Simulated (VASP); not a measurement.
# Band structure of Ni(100) by spin

Ni(100) as a slab 11 Å thick; a = 2.489 Å in the plane. Calculated in VASP with the PBE functional (a plane-wave cutoff of 300 eV and 20 × 20 × 1 k-points). The cell of 7 atoms carries a moment of 4.56 μB. Zero is the Fermi level, the same for both spins.

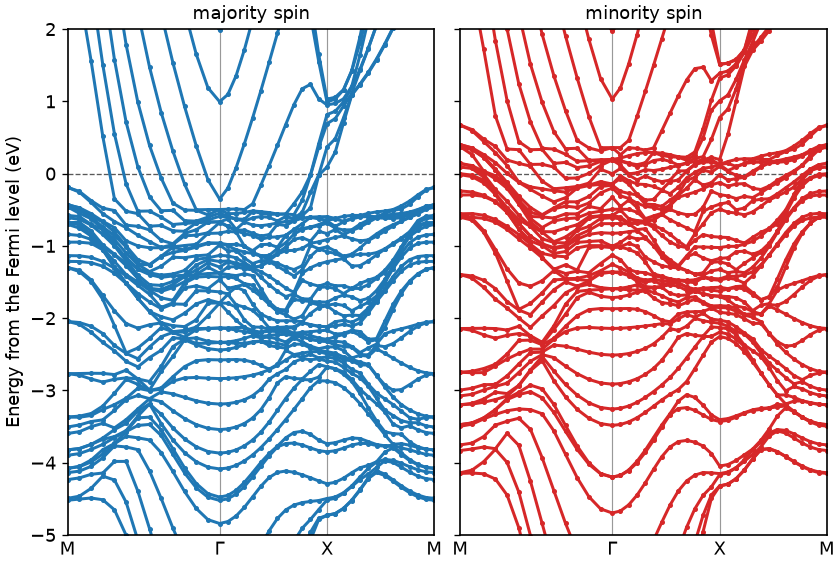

Six majority bands cross the Fermi level. 11 minority bands cross the Fermi level. The bands are those of this one magnetic state; whether another order of the moments lies lower isn't tested here.

Measured cost: 16 min on 2 MPI ranks of AMD EPYC 7R43 (Zen 3), shared host (VASP, SCF, bands and DOS, PBE, spin-polarised, Ni, 7 atoms, k-mesh 20×20×1, cutoff 300 eV).
